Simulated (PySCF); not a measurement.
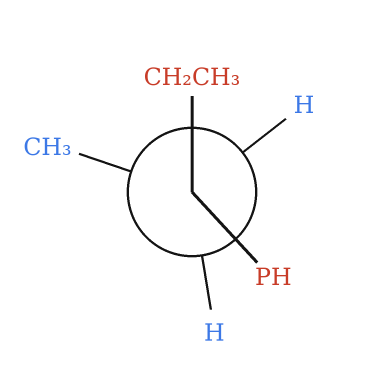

A Newman projection along the N–C bond, nitrogen in front; angles are drawn as computed, but eclipsed bonds slightly apart. State: charge −1, singlet. Geometry: a distorted geometry made from a computed GFN2-xTB structure, not a minimum.

Question: Which molecule is it?

Answer: C4H11NP (charge −1), CCN([PH-])CC

Question: What is the torsion angle from the front PH to the back CH3? The sign is positive where the front bond must turn clockwise to cover the back bond.

Answer: 151°, antiperiplanar (anti).

Cost: the PBE0/pcSseg-1 NMR shielding run behind this (17 atoms in its input) took 72 s on one thread (processor not recorded).
